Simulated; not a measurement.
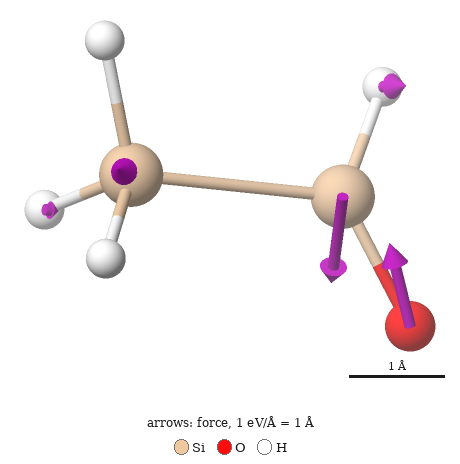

Starting geometry of Si2H4O with the computed forces as purple arrows. The picture is a ball-and-stick view, seen at a tilt.

It is one of the separated products of a reaction.

Level of theory: RKS PBE0-D4/def2-TZVP. Settings: force threshold 0.005 eV/Å; at most 200 steps.

What follows when this structure is relaxed?

Answer. It isn't relaxed: the largest force vector, on a Si atom, is 1.28 eV/Å. The final displacements have little in common with the starting forces (cosine between the two patterns 0.25). The atom that moves furthest after the best rigid fit is the O atom (0.48 Å). By element the largest moves are O 0.48 Å, H 0.35 Å, Si 0.15 Å. Near-neighbour distances that change, for instance: O–Si 1.539 → 1.521 Å, H–Si 1.501 → 1.496 Å, H–Si 1.486 → 1.481 Å. Among the angles between lasting bonds that change: H–Si–Si 111.1° → 114.4°, Si–Si–H 110.4° → 108.2°. Among other motions, groups turn about Si–Si by about 30°. After 18 geometry steps the energy has fallen by 0.110 eV. Largest force component: 0.98 eV/Å at the start, 0.0021 eV/Å at the end. The forces were under the threshold at step 10 (counted from 0), but the run went on from there.

Timing: the PBE0-D4/def2-TZVP relaxation behind this (7 atoms in its input) took 11 s of wall time on 4 threads of Intel Xeon Platinum 8488C. Command: `dft run in.yaml --threads 4 --pin off --events-out ev --progress --plain --max-ram 9574MiB`. The host was shared, and the program was a development build.
